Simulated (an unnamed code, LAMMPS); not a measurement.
# Relaxing amorphous SiO2 (96 atoms), part 4 of 4

Wanted: the relaxed structure of amorphous SiO2 (96 atoms) and its electronic structure.

unnamed code; Kohn-Sham DFT, PBE, PAW (set soft_2), plane waves.

The cell: 32 Si and 64 O. The quench rate of 50 K/ps far exceeds what a furnace or splat quench reaches. The network of bonds at the start is that of the classical potential that made the cell. Only the Γ point is sampled in the main run, in a cell whose shortest periodic width is 11 Å.

So far. Step 4 (Cell and atoms relaxed): The relaxation changed the energy by -54.3 meV/atom, and atoms moved by 0.18 Å r.m.s., 0.35 Å at most. Step 7 (K-mesh 2×2×2): Forces differ from those of the single point at the relaxed geometry by 1.6 meV/Å r.m.s.; the energy by -0.35 meV/atom. It took 3.8 min and 9 cycles; the reference's time can't be set against it, since the two runs asked for unlike analyses.

**8. Functional HSE06**

HSE06 mixes in a quarter of exact exchange at short range, which counters self-interaction, at a higher cost.

This step: Kohn-Sham DFT, HSE06, PAW (set soft_2), plane waves (unnamed code).

Contents of input.yaml:

```yaml
crystal:
  lattice:
    - [11.22442, -0.39734, 0.06305]
    - [-0.39734, 11.284, -0.25231]
    - [0.06305, -0.25231, 10.939]
  atoms:
    [... the 96 atom lines of step 6 ...]
kpoints:
  mp_grid: { grid: [1, 1, 1] }
hamiltonian:
  xc: hse06
scf:
  occupations: { method: fermi_dirac, width: 0.025 }
output:
  forces: true
  stress: true
  populations: true
  dos:
    method: { smearing: { sigma: 0.08 } }
    de: 0.05
    projected: { site_lists: { O: [O], Si: [Si] } }
  eigenvalues: true
```

Run with:

```sh
> dft run input.yaml --threads 4 --pin off --max-ram 8192MiB --backend cpu --events-out ev --progress --plain --runs-dir out
```

Numbers of over 12 decimals in the logs are rounded to 6 here.

The log of the run:

```text
Warning: output.stress: scf.convergence.dr2_threshold = 1e-7 eV (the SCF's general default) is looser than the 1.6e-9 eV advised for a printed stress (1e-10 eV for each atom of the cell: 96, of which 16 are counted). What an SCF threshold leaves in a stress goes as its square root, and in the free energy as the threshold itself, and one threshold admits the most on a small cell: [...]
Warning: output.stress: scf.exx.energy_threshold = 1e-6 eV is looser than the 1.6e-7 eV advised for a stress under a hybrid functional (1e-8 eV for each atom of the cell: 96, of which 16 are counted). Every SCF of the exchange loop can meet its threshold on dr2 while the loop round them stops early: [...]
exact exchange: scf.exx.singularity resolves to wigner_seitz, which cuts the screened interaction at the faces of the exchange supercell's Wigner-Seitz cell, so that each pair interacts once, at the shortest of its separations (the periodic images that this leaves out come, [...]
[...]
Crystal: 96 atoms, lattice volume = 1383.020 Å³
Basis set: ecut = 420 eV, 27027 PW (Γ), exchange–correlation on 160×160×150 points (8 copies of the dense FFT grid, shifted against one another)
Bands: 352, of which v1, the nominal top of the filled ones, is band 256 counted from 1 (255 counted from 0)
Symmetry: 1 space group operations
[...]
k-points: 1
[...]
SCF iter   1: F=—  HF=-56764.952687 eV  |F-HF|=—  |Δ(HF+E_count)|=         —  Δρ=1.64e-3  dr2=5.58e-2  ethr=1.77e-3  ⟨swp⟩=14.0  Hψ=2114  notcnv=0
[...]
SCF iter   3: F=-56764.969940 eV  HF=-56764.968825 eV  |F-HF|=1.11e-3  |Δ(HF+E_count)|=   1.07e-3  Δρ=4.80e-4  dr2=1.71e-3  ethr=2.29e-6  ⟨swp⟩=17.0  Hψ=944  notcnv=0  defer=2
SCF 1 stopped early in 3 iterations: F = -56764.969940 eV  dr2 = 1.71e-3
[...]
Exchange kernel: α = 0.2500, screened, ω = 0.2079 Å⁻¹, Wigner–Seitz truncation, v(0) = 953.3703 eV·Å³, q-mesh 1×1×1, nearest image of the exchange supercell L = 10.94 Å, pair-density grid 54×54×54, without the augmentation charges, whose exchange is taken in its separable form (sized by the pseudopotential files, [...]
Frozen-core exchange: fock
SCF iter   1: F=—  HF=-56775.145985 eV  |F-HF|=—  |Δ(HF+E_count)|=         —  Δρ=6.60e-3  dr2=4.76e-1  ethr=3.35e-6  ⟨swp⟩=12.0  Hψ=1865  notcnv=0
[...]
SCF iter   5: F=—  HF=-56775.134546 eV  |F-HF|=—  |Δ(HF+E_count)|=   2.18e-3  Δρ=1.97e-4  dr2=4.50e-4  ethr=4.52e-8  ⟨swp⟩=5.0  Hψ=1084  notcnv=0
SCF iter   6: F=-56775.134373 eV  HF=-56775.134427 eV  |F-HF|=5.43e-5  |Δ(HF+E_count)|=   1.19e-4  Δρ=7.06e-5  dr2=7.19e-5  ethr=4.52e-8  ⟨swp⟩=4.0  Hψ=908  notcnv=0
SCF 2 stopped early in 6 iterations: F = -56775.134373 eV  dr2 = 7.19e-5
  Residual-converged pass: ⟨swp⟩=4.0  Hψ=1011  notcnv=0  max |occ|·‖R‖ = 5.3e-6 eV (tolerance 6.7e-6 eV)  dr2=7.30e-5  dr2_onsite=2.71e-6  max |Δocc| = 0.0e0
[...]
hybrid outer 1: dexx = +1.838e-1 eV, tail = 2.99e-4 eV
[...]
Frozen-core exchange: fock
SCF iter   1: F=—  HF=-56775.131951 eV  |F-HF|=—  |Δ(HF+E_count)|=         —  Δρ=2.43e-5  dr2=4.56e-6  ethr=2.92e-7  ⟨swp⟩=14.0  Hψ=1001  notcnv=0
[...]
SCF iter   5: F=-56775.131959 eV  HF=-56775.131959 eV  |F-HF|=8.95e-10  |Δ(HF+E_count)|=  4.66e-10  Δρ=6.95e-7  dr2=4.78e-9  ethr=4.64e-12  ⟨swp⟩=6.0  Hψ=868  notcnv=0
SCF 3 converged in 5 iterations: F = -56775.131959 eV  dr2 = 4.78e-9
[...]
hybrid outer 2: dexx = +5.712e-6 eV, tail = 4.13e-8 eV, Δε = 1.45e-3 eV (about 1.88e-5 eV left of the loop's levels), ΔF = 3.41e-3 eV/Å (tail 2.05e-4)
hybrid SCF converged: 2 outer / 11 inner (+3 warm-up), last move |dexx| = 5.71e-6 eV, tail = 4.13e-8 eV
Stability not checked: this state was not tested for a lower state beside it, because the functional holds exact exchange (a hybrid, or Hartree-Fock), whose exchange loop this test does not read (fock_operator; see scf.lower_state_search)
Free energy (F): -56775.131959 eV
Frozen-core exchange: fock
[...]
Internal energy: -56775.131959 eV  (E = F + TS)
E sigma→0 (E₀):  -56775.131959 eV
Fermi energy:    3.670648 eV
[...]
Σ components = -56775.131959   (vs F -56775.131959, Δ=0.00e0)
--- Forces (eV/Å), atoms counted from 1 ---
  atom   1  Si    -0.02429561     0.00251147     0.04039531
  atom   2  Si    -0.04669422     0.00592499     0.01094363
  atom   3  Si    -0.01943165     0.05271578     0.00125969
  atom   4  Si     0.03113326     0.02401161    -0.04135913
[...]
atom  96  O      0.33474861     0.26516049     0.15265379
  max |Σ_I F_I| component: 3.11e-4 eV/Å
--- Stress (GPa, compression-positive) ---
       -4.724922      -0.005655      -0.022308
       -0.005653      -4.833359       0.021444
       -0.022311       0.021443      -4.798533
  P = ⅓ Tr σ = -4.7856 GPa (-47.856 kbar)
--- Band table (eV) ---
[...]
--- Löwdin populations: 96 sites ---
  site symbol       q [e]
     0     Si      2.1340
     1     Si      2.1333
     2     Si      2.1561
[...]
95      O      6.8102
  spilling = 0.013892 (of n_electrons = 512.000000)
```

Wall time 5.1 min (4 threads of Arm Neoverse V1, shared host); peak memory 4 GiB.

The program notes that the exchange threshold is loose for the stress and the SCF threshold is loose for the stress.

Geometry and reference: those of the single point at the relaxed geometry.

Forces differ from those of the single point at the relaxed geometry by 185 meV/Å r.m.s.; the pressure by -4.8 GPa and the gap by +1.8 eV. It took 5.1 min and 14 cycles; the reference's time can't be set against it, since the two runs asked for unlike analyses.

Read from the output:

```
free energy                                      : -56775.1320 eV
free energy per atom                             : -591.4076 eV/atom
SCF cycles                                       : 14
pressure                                         : -4.786 GPa
r.m.s. force component                           : 0.1848 eV/Å
longest force                                    : 0.6286 eV/Å
Fermi energy                                     : 3.671 eV
gap (highest filled to lowest empty level) : 7.192 eV
spilling of the projection                       : 0.01389
```

Length of the force by element:

```tsv
element	coordination	atoms	mean length of the force (eV/Å)	spread	least	most
O	all	64	0.363	0.142	0.0928	0.629
Si	all	32	0.053	0.0196	0.0203	0.0963
```

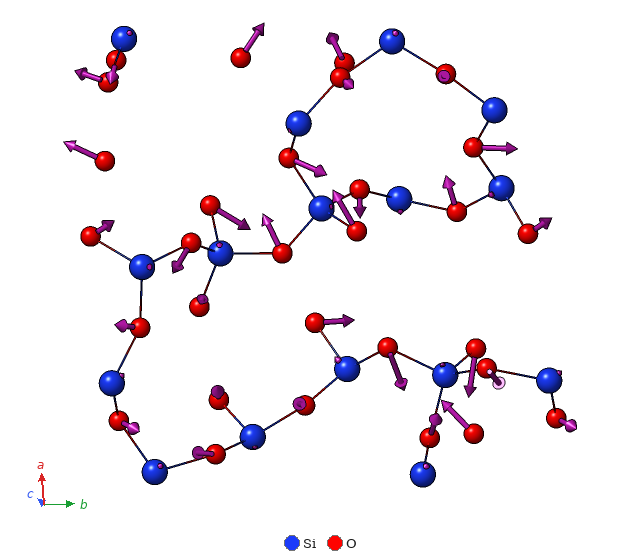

Forces as arrows; the longest in the cell is 0.629 eV/Å. Drawn is a slice 4 Å thick, seen along the normal of the ab plane. Bonds to atoms that aren't drawn are left out.

Löwdin charges by element (they lack the spilled electrons, 0.074 e an atom on average):

```tsv
element	coordination	atoms	mean charge (e)	spread	least	most
O	all	64	-0.814	0.0087	-0.831	-0.787
Si	all	32	1.85	0.0122	1.81	1.87
```

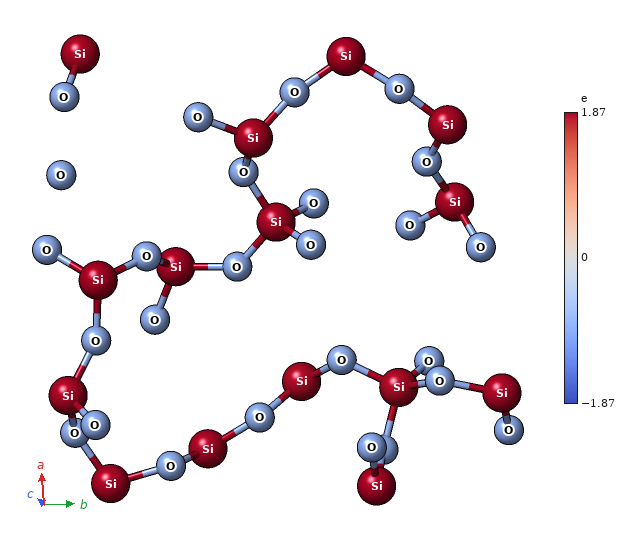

Atoms coloured by Löwdin charge. Drawn is a slice 4 Å thick, seen along the normal of the ab plane. Bonds to atoms that aren't drawn are left out.

States in the cell by windows of 1 eV, zero at the Fermi level; the larger projections on atomic orbitals stand beside the total:

```tsv
from (eV)	to (eV)	total	O p	Si p
-14	-13	1.3	0.9	0.0
-13	-12	19.0	12.7	0.7
-12	-11	13.8	9.5	1.1
-11	-10	20.4	14.7	2.3
-10	-9	37.0	28.2	7.3
-9	-8	36.6	28.8	6.9
-8	-7	17.4	14.0	1.9
-7	-6	58.8	51.6	3.8
-6	-5	81.8	76.5	2.5
-5	-4	71.6	68.8	1.2
-4	-3	26.4	25.9	0.2
-3	3	0.0	0.0	0.0
3	4	2.0	0.1	0.0
4	5	0.0	0.0	0.0
```

Between -25 and -14 eV lie 128 more states.

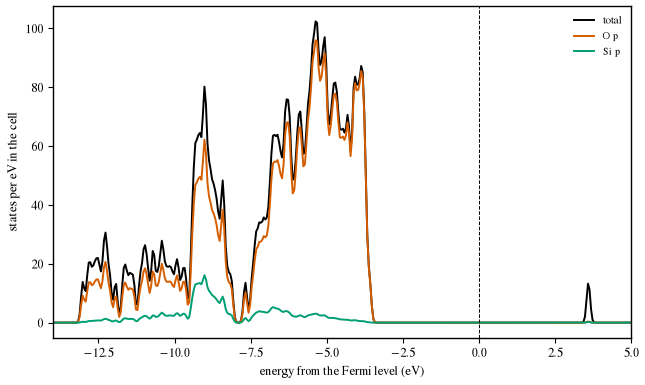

Total and projected density of states, with the broadening of the input.

The levels nearest the highest filled one (over half full), pooled over k-points and spins:

```tsv
level less the highest filled one (eV)	occupation
-0.214	2
-0.196	2
-0.175	2
-0.131	2
-0.119	2
0	2
7.19	0
8.78	0
8.85	0
8.93	0
9.00	0
9.05	0
```

**9. Functional r2SCAN (500 eV)**

The meta-GGA r2SCAN uses the kinetic energy density as well as the density and its gradient. Besides, the cutoff goes from 420 to 500 eV.

This step: Kohn-Sham DFT, r2SCAN, PAW (set soft_2), plane waves (unnamed code).

input.yaml, as its differences from that of step 8:

```diff
@@ -10,3 +10,3 @@
 hamiltonian:
-  xc: hse06
+  xc: r2scan
 scf:
```

The log of the run:

```text
[...]
Crystal: 96 atoms, lattice volume = 1383.020 Å³
Basis set: ecut = 500 eV, 35063 PW (Γ), exchange–correlation on 360×360×320 points (64 copies of the dense FFT grid, shifted against one another)
Bands: 352, of which v1, the nominal top of the filled ones, is band 256 counted from 1 (255 counted from 0)
Symmetry: 1 space group operations
[...]
k-points: 1
[...]
SCF iter   1: F=—  HF=-56953.690732 eV  |F-HF|=—  |Δ(HF+E_count)|=         —  Δρ=6.99e-3  dr2=7.26e-1  dr2_τ=7.87e0  ethr=1.77e-3  ⟨swp⟩=6.0  Hψ=1691  notcnv=0  defer=58
[...]
SCF iter   8: F=—  HF=-56956.240852 eV  |F-HF|=—  |Δ(HF+E_count)|=   3.40e-6  Δρ=6.98e-6  dr2=6.65e-7  dr2_τ=4.33e-8  ethr=5.06e-10  ⟨swp⟩=2.0  Hψ=518  notcnv=0  defer=89
SCF iter   9: F=-56956.240853 eV  HF=-56956.240853 eV  |F-HF|=1.16e-7  |Δ(HF+E_count)|=   1.90e-7  Δρ=1.12e-6  dr2=3.04e-8  dr2_τ=1.63e-9  ethr=1.95e-11  ⟨swp⟩=14.0  Hψ=2195  notcnv=0
SCF 1 converged in 9 iterations: F = -56956.240853 eV  dr2 = 3.04e-8
[...]
SCF converged after 9 iterations
Free energy (F): -56956.240853 eV
[...]
Internal energy: -56956.240853 eV  (E = F + TS)
E sigma→0 (E₀):  -56956.240853 eV
Fermi energy:    3.989725 eV
[...]
Σ components = -56956.240853   (vs F -56956.240853, Δ=0.00e0)
--- Forces (eV/Å), atoms counted from 1 ---
  atom   1  Si    -0.01177040     0.00160690     0.05079548
  atom   2  Si    -0.05272607    -0.00748348     0.03929787
  atom   3  Si    -0.03905836     0.04390670    -0.00805170
  atom   4  Si     0.04153284     0.02792425    -0.03276486
[...]
atom  96  O      0.27676713     0.21755115     0.12642699
  max |Σ_I F_I| component: 5.71e-5 eV/Å
--- Stress (GPa, compression-positive) ---
       -4.651311      -0.000088      -0.031903
       -0.000088      -4.763542       0.028187
       -0.031908       0.028187      -4.723928
  P = ⅓ Tr σ = -4.7129 GPa (-47.129 kbar)
--- Band table (eV) ---
[...]
--- Löwdin populations: 96 sites ---
  site symbol       q [e]
     0     Si      2.1290
     1     Si      2.1291
     2     Si      2.1518
[...]
95      O      6.8142
  spilling = 0.013681 (of n_electrons = 512.000000)
```

Wall time 58 s (4 threads); peak memory 3.7 GiB; 3.7 min of CPU time.

Geometry and reference: those of the single point at the relaxed geometry.

Forces differ from those of the single point at the relaxed geometry by 155 meV/Å r.m.s.; the pressure by -4.7 GPa and the gap by +0.68 eV. It took 58 s and 9 cycles; the reference's time can't be set against it, since the two runs asked for unlike analyses.

**10. Functional PBEsol**

PBEsol restores the gradient expansion of exchange for slowly varying densities and usually gives shorter bonds in solids than PBE.

This step: Kohn-Sham DFT, PBEsol, PAW (set soft_2), plane waves (unnamed code).

input.yaml, as its differences from that of step 9:

```diff
@@ -10,3 +10,3 @@
 hamiltonian:
-  xc: r2scan
+  xc: pbesol
 scf:
```

The log of the run:

```text
[...]
Crystal: 96 atoms, lattice volume = 1383.020 Å³
Basis set: ecut = 420 eV, 27027 PW (Γ), exchange–correlation on 160×160×150 points (8 copies of the dense FFT grid, shifted against one another)
Bands: 352, of which v1, the nominal top of the filled ones, is band 256 counted from 1 (255 counted from 0)
Symmetry: 1 space group operations
[...]
k-points: 1
[...]
SCF iter   1: F=—  HF=-55886.682735 eV  |F-HF|=—  |Δ(HF+E_count)|=         —  Δρ=1.14e-2  dr2=1.39e0  ethr=1.77e-3  ⟨swp⟩=7.0  Hψ=1758  notcnv=0  defer=56
[...]
SCF iter   8: F=—  HF=-55886.274196 eV  |F-HF|=—  |Δ(HF+E_count)|=   1.92e-8  Δρ=4.07e-6  dr2=2.08e-7  ethr=3.75e-10  ⟨swp⟩=2.0  Hψ=517  notcnv=0  defer=88
SCF iter   9: F=-55886.274196 eV  HF=-55886.274196 eV  |F-HF|=2.12e-9  |Δ(HF+E_count)|=   1.60e-7  Δρ=1.31e-6  dr2=2.30e-8  ethr=1.95e-11  ⟨swp⟩=15.0  Hψ=2072  notcnv=0
SCF 1 converged in 9 iterations: F = -55886.274196 eV  dr2 = 2.30e-8
[...]
SCF converged after 9 iterations
Free energy (F): -55886.274196 eV
[...]
Internal energy: -55886.274196 eV  (E = F + TS)
E sigma→0 (E₀):  -55886.274196 eV
Fermi energy:    3.995027 eV
[...]
Σ components = -55886.274196   (vs F -55886.274196, Δ=0.00e0)
--- Forces (eV/Å), atoms counted from 1 ---
  atom   1  Si     0.03002192    -0.03866724    -0.02207860
  atom   2  Si     0.00426494     0.03059365    -0.01647700
  atom   3  Si     0.00236547    -0.01386364    -0.02306402
  atom   4  Si     0.02899503     0.00487267     0.02859490
[...]
atom  96  O      0.09930980     0.07118198     0.04311079
  max |Σ_I F_I| component: 3.20e-5 eV/Å
--- Stress (GPa, compression-positive) ---
       -2.387012      -0.025961       0.010030
       -0.025960      -2.478201      -0.009979
        0.010029      -0.009980      -2.461423
  P = ⅓ Tr σ = -2.4422 GPa (-24.422 kbar)
--- Band table (eV) ---
[...]
--- Löwdin populations: 96 sites ---
  site symbol       q [e]
     0     Si      2.2226
     1     Si      2.2221
     2     Si      2.2437
[...]
95      O      6.7665
  spilling = 0.013912 (of n_electrons = 512.000000)
```

Elapsed: 21 s, on 4 threads; peak memory 1.6 GiB; 80 s of CPU time.

Geometry and reference: those of the single point at the relaxed geometry.

Forces differ from those of the single point at the relaxed geometry by 60 meV/Å r.m.s.; the pressure by -2.4 GPa and the gap by -0.047 eV.

**11. The ladder side by side**

Each row is set against the single point at the relaxed geometry (Kohn-Sham DFT, PBE, PAW (set soft_2), plane waves; r.m.s. force component 0.00338 eV/Å). Energies are set beside the reference only for runs with its functional, potentials and electron count. Times are for 4 threads of Arm Neoverse V1, shared host. The reference's time includes grids, which some other runs skip.

```tsv
run	Δ force, r.m.s. (meV/Å)	Δ energy (meV/atom)	Δ pressure (GPa)	Δ gap (eV)	cycles	time	host memory (GiB)
reference	-	-	-	-	9	25 s	1.6
k-mesh 2×2×2	1.60	-0.348	0.003	7.0e-4	9	3.8 min	6.2
functional HSE06	185	-	-4.78	1.83	14	5.1 min	4.0
functional r2SCAN (500 eV)	155	-	-4.70	0.678	9	58 s	3.7
functional PBEsol	59.6	-	-2.43	-0.0467	9	21 s	1.6
```

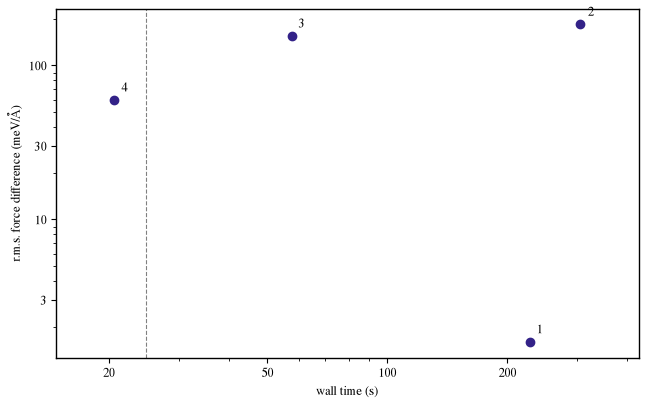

Force difference from the reference against wall time; the dashed line marks the reference's time. Points: 1 k-mesh 2×2×2; 2 functional HSE06; 3 functional r2SCAN (500 eV); 4 functional PBEsol.

**12. Summary of results**

* energy change in the relaxation: -54.31 meV/atom
* r.m.s. displacement: 0.179 Å
* largest displacement: 0.351 Å
* free energy per atom: -591.3014 eV/atom
* pressure: -0.009114 GPa
* r.m.s. force component: 0.00338 eV/Å
* gap (highest filled to lowest empty level): 5.357 eV
* wall time of the 7 DFT runs: 13 min

In words: Relaxation lowers the energy by 54.3 meV/atom and moves atoms by 0.18 Å r.m.s.; the r.m.s. force component goes from 0.66 to 0.0034 eV/Å. Displacements are taken in the final cell, so they leave out its strain. By the final cutoffs no bond was broken or made. The cell shrank by 4.7 % in volume. First to last step the energy falls by 5.214 eV, across changes of basis; the largest move, 0.35 Å, is that of O38, with 1 other atom within 2 % of it. The O-Si bonds go from 1.628 Å (spread 0.024) to 1.633 Å (spread 0.013). By these cutoffs all O atoms have 2 and all Si atoms have 4 bonded neighbours. 100 % of the oxygens bridge two formers (Si) and 0 % are non-bridging. Between filled and empty levels lie 5.36 eV (at Γ alone); a semilocal functional tends to put such gaps too low. In a disordered cell it changes from sample to sample, and tail or defect levels can set it.

Among the changes of functional, dispersion, potentials or spin set against this reference, functional HSE06 moves the forces most, by 185 meV/Å r.m.s. The gap changes by +1.83 eV with HSE06.

What to keep in mind: The starting topology of bonds comes from the classical model; DFT moved the atoms only locally, and no bond changed.

Calculation beside experiment:

```tsv
quantity	measured	this cell	difference	method of the measurement
density	2.2 g/cm³	2.31 g/cm³	+4.9 %	tabulated bulk density
nearest Si–O distance	1.61 Å	1.63 Å	+1.4 %	high-energy XRD, PDF Gaussian fit
nearest Si–Si distance	3.08 Å	3.04 Å	-1.3 %	diffraction, Gaussian radial peak fit
nearest O–O distance	2.63 Å	2.66 Å	+1.1 %	diffraction, Gaussian radial peak fit
number of O about Si	4	4	+0.0 %	high-energy XRD, PDF Gaussian fit
Si–O–Si angle	148.3 °	143 °	-3.5 %	x-ray and neutron diffraction, model fit
```

The cell differs from the measured distances by up to 1.4 %, neighbour counts by up to 0.0 %, angles by up to 3.5 % and density by up to 4.9 %. Distances of this cell are positions of the first main peak of g(r), or bond means where the peak is narrow; means over all bonds within a cutoff lie farther out for broad shells. The network comes from the model that made the cell; DFT moved the atoms only locally, and no bond changed. Our coordination numbers hang on a cutoff, and experiments count neighbours in their own ways.

[Logs are printed without paths, hosts, clocks, repeated set-up lines and the standing remarks that a program may print on its own settings, such as how far it seeks lower states.]

[Hosts, paths, dates, database ids (printed as entryN), source tags and the programs' standing remarks are cut or masked in the printed files.]
